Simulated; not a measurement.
System: linear W chain.

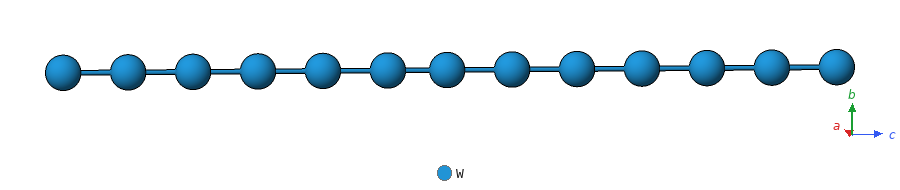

The structure (tungsten blue). Some periodic images of atoms are drawn too.

The cell holds 12 atoms: 12 W. Its edges and angles: a = 7.500 Å, b = 7.500 Å, c = 27.442 Å, α = 90.0°, β = 90.0°, γ = 90.0°. Vacuum lies along a and b. The structure's axis is c.

```
W
1.0
     7.50000    0.00000    0.00000
     0.00000    7.50000    0.00000
     0.00000    0.00000   27.44236
W
12
Direct
  0.50000 0.50000 0.00000
  0.50000 0.50000 0.08394
  0.50000 0.50000 0.16788
  0.50000 0.50000 0.25182
  0.50000 0.50000 0.33576
  0.50000 0.50000 0.41970
  0.50000 0.50000 0.49636
  0.50000 0.50000 0.58030
  0.50000 0.50000 0.66424
  0.50000 0.50000 0.74818
  0.50000 0.50000 0.83212
  0.50000 0.50000 0.91606
```

Level of theory: DFT revPBE, plane waves, PAW; transmission of a junction in a chain. Settings: stretch of the bond -0.2 Å, cutoff 420 eV, 1×1×5 k-mesh, smearing width 0.05 eV, PAW set soft 2. Spin-orbit coupling is left out.

Question: Give the transmission against energy at this level of theory.

Each channel passes at most one electron wave, so a value between whole numbers means that at least one channel is partly reflected. The transmission at the Fermi level comes to 5.64.

The transmission, one spin by energy, zero at the Fermi level:

| energy (eV) | transmission, one spin |
| --- | --- |
| -2.000 | 3.15 |
| -1.790 | 3.49 |
| -1.615 | 3.58 |
| -1.405 | 3.65 |
| -1.195 | 3.69 |
| -0.985 | 3.71 |
| -0.810 | 3.71 |
| -0.600 | 4.83 |
| -0.390 | 5.43 |
| -0.215 | 5.56 |
| -0.005 | 5.64 |
| 0.205 | 5.59 |
| 0.415 | 5.50 |
| 0.590 | 5.44 |
| 0.800 | 5.35 |
| 1.010 | 5.27 |
| 1.185 | 5.20 |
| 1.395 | 5.03 |
| 1.605 | 4.59 |
| 1.815 | 3.67 |

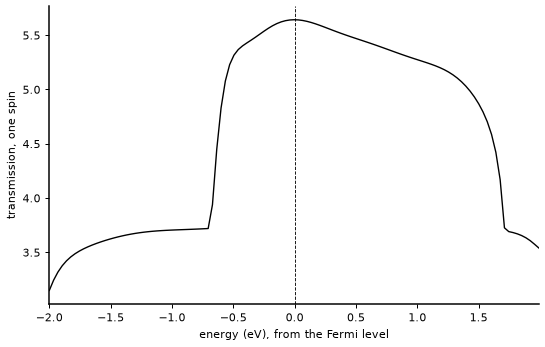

Transmission, one spin, plotted against energy.

The run (SCF, transmission and DOS, revPBE, W, 12 atoms, k-mesh 1×1×5, cutoff 420 eV) took 42 s on 4 threads of Arm Neoverse V1, shared host.

[Logs are printed without paths, hosts, clocks, repeated set-up lines and the standing remarks that a program may print on its own settings, such as how far it seeks lower states.]

[Hosts, paths, dates, database ids (printed as entryN), source tags and the programs' standing remarks are cut or masked in the printed files.]
